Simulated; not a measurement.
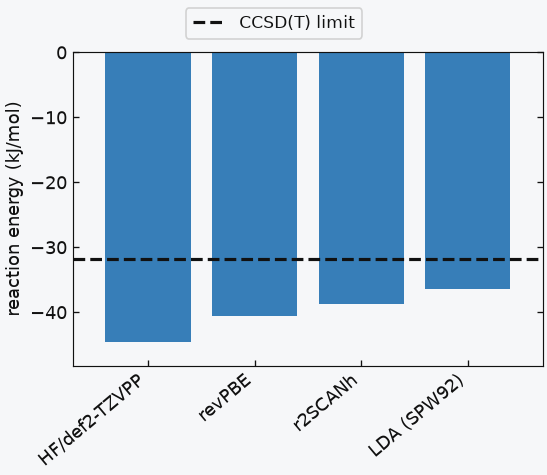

Electronic reaction energy of AlSiNH₅Cl ([SiH3][NH][AlH][Cl]) + H₂O (O) → AlH₂OCl ([OH][AlH][Cl]) + SiNH₅ (N[SiH3]) (SMILES in brackets) at several levels (functionals in def2-TZVPP unless a basis is named), isolated molecules at PBE0-D4 triple-zeta geometries, minima by their frequencies, no zero-point or thermal terms. The line is frozen-core CCSD(T) at the basis limit (MP2 extrapolated from triple and quadruple zeta, plus CCSD(T) less MP2 in a smaller set).

### What range do the values span, the line included?

From −44.7 kJ/mol (HF/def2-TZVPP) to −31.9 kJ/mol (CCSD(T) limit).

### What do zero-point energy and temperature add?

Zero-point change 2.6 kJ/mol; at 298.15 K and 1 bar the CCSD(T) limit plus thermal terms gives an enthalpy of reaction of −31.9 and a free energy of −35.5 kJ/mol (harmonic PBE0-D4 modes, ideal gas).

Caveats: one conformer of each flexible molecule.
